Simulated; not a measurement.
# NaTaS2: the cost of one run

Method: DFT PBE, scalar-relativistic, plane waves, PAW.

2 further runs of the same task are left out: 2 set aside as unsound or not needed.

## 1. Starting point

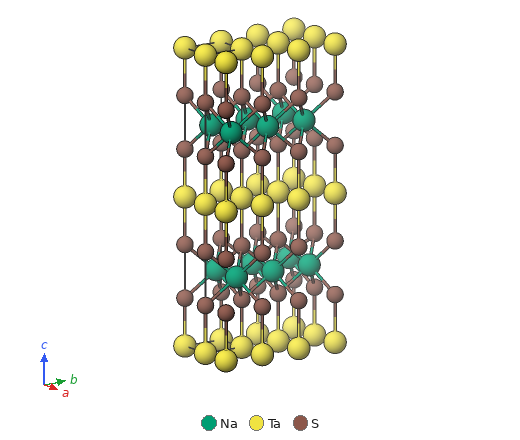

The starting structure, seen slightly off an axis (sodium teal, tantalum yellow, sulfur brown). 2×3×1 cells are drawn. Atoms on the faces are drawn again on the opposite ones.

As a file:

```cif
data_structure
_symmetry_space_group_name_H-M 'P6_3/mmc'
_symmetry_Int_Tables_number 194
_cell_length_a 3.2419
_cell_length_b 3.2419
_cell_length_c 16.9408
_cell_angle_alpha 90.000
_cell_angle_beta 90.000
_cell_angle_gamma 120.000
_cell_volume 154.19
loop_
_atom_site_label
_atom_site_type_symbol
_atom_site_symmetry_multiplicity
_atom_site_Wyckoff_symbol
_atom_site_fract_x
_atom_site_fract_y
_atom_site_fract_z
_atom_site_occupancy
Na1 Na 2 c 0.33333 0.66667 0.25000 1
Ta1 Ta 2 a 0.00000 0.00000 0.00000 1
S1 S 4 e 0.00000 0.00000 0.16000 1
```

This is candidate A: NbSnS2 type (P6_3/mmc, No. 194).

(A quick probe on a coarse mesh, which set the mesh and smearing, is not shown.)

## 3. Rough relaxation on the coarse mesh (candidate A)

input.yaml

```yaml
crystal:
  lattice:
    - [3.2418690007, 0.0, 0.0]
    - [-1.6209345004, 2.8075409104, 0.0]
    - [0.0, 0.0, 16.940810203]
  atoms:
    - { symbol: Na, position: [0.3333333333, 0.6666666667, 0.25] }
    - { symbol: Na, position: [0.6666666667, 0.3333333333, 0.75] }
    - { symbol: Ta, position: [0.0, 0.0, 0.0] }
    - { symbol: Ta, position: [0.0, 0.0, 0.5] }
    - { symbol: S, position: [0.0, 0.0, 0.16] }
    - { symbol: S, position: [0.0, 0.0, 0.66] }
    - { symbol: S, position: [0.0, 0.0, 0.34] }
    - { symbol: S, position: [0.0, 0.0, 0.84] }
basis:
  ecutwfc: 420
kpoints:
  mp_grid: { grid: [6, 6, 1] }
hamiltonian:
  xc: pbe
scf:
  occupations: { method: gaussian, width: 0.1 }
  lower_state_search: "off"
output:
  forces: true
  stress: true
  eigenvalues: true
relax:
  adjacent_minimum: "off"
  f_tol: 0.04
  max_steps: 70
  cell: { stress_tol: 0.4 }
```

Started as:

```bash
dft run input.yaml --threads 1 --pin off --max-ram 2560MiB --backend cpu --events-out ev --progress --plain --runs-dir out
```

What time and memory should one allow on 1 thread of AMD EPYC 9R45 (Zen 5), shared host?

About 7.7 s, with a peak of 0.5 GiB.
